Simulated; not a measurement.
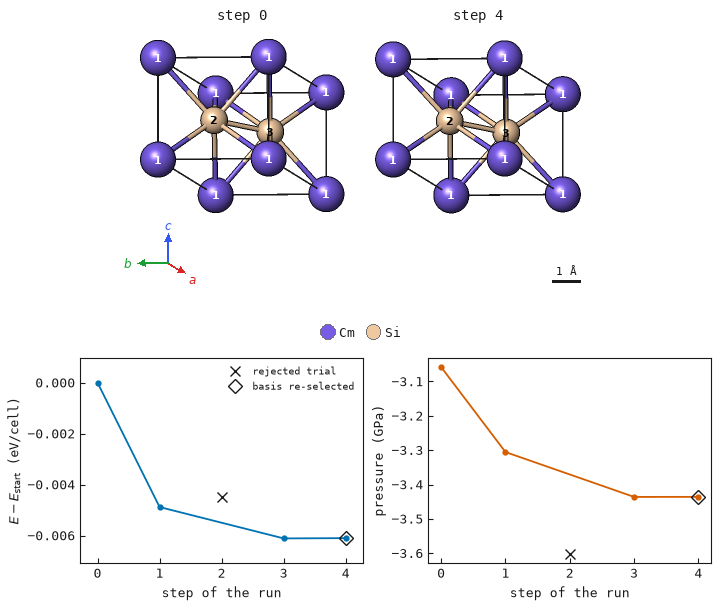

First and last geometry of a relaxation of a crystal of CmSi2 (built on the AlB2 type) (coarse preliminary run), with the history of the run. Style: ball-and-stick. Shown: the cell of the calculation, from a free direction.

Case: volume 19.003 Å^3/atom.

Theory: DFT PBEsol, scalar-relativistic, plane waves, PAW. (plane-wave cutoff 420 eV; k-point mesh 6 × 6 × 4; occupations gaussian; smearing width 0.05 eV; collinear spin; cell relaxed at fixed volume; force threshold 0.04 eV/Å; at most 40 steps)

Q: Read the history and describe the run.

A: It converged. No atom moves by more than 0.005 Å relative to the cell. The drawn cell changes at constant volume: a = b 4.049 → 4.080 Å (+0.8 %), c 4.015 → 3.954 Å (−1.5 %). Among the contacts that change: Si2–Si3 2.338 → 2.356 Å, Cm1–Si2 3.081 → 3.075 Å. The space group stays P6/mmm (No. 191). The energy falls by 6.1 meV per cell of the calculation in 2 accepted moves (4 points after the start). All forces vanish by symmetry, so only the cell relaxes. The pressure goes from −3.06 to −3.44 GPa. The line search rejected the trial step at point 2 of the run. The SCF was repeated once at an unchanged geometry on a basis and grid sized afresh for the cell, which shifted the energy by less than 0.05 meV per cell of the calculation at most. The run may lie on a higher electronic state than the lowest, so the end point isn't shown to be the ground-state structure.

```tsv
step	E − E(0), meV/atom	pressure, GPa	note
0	0.00	-3.06	
1	-1.63	-3.31	
2	-1.49	-3.60	rejected
3	-2.04	-3.44	
4	-2.03	-3.44	same geometry, new basis
```

Limits of the set-up: the k-point mesh is coarse for a cell with partly filled bands.

Run time: the PBEsol fixed-volume relaxation behind this (3 atoms in its input) took 6.2 s on 4 threads (processor not recorded). The program was a development build.
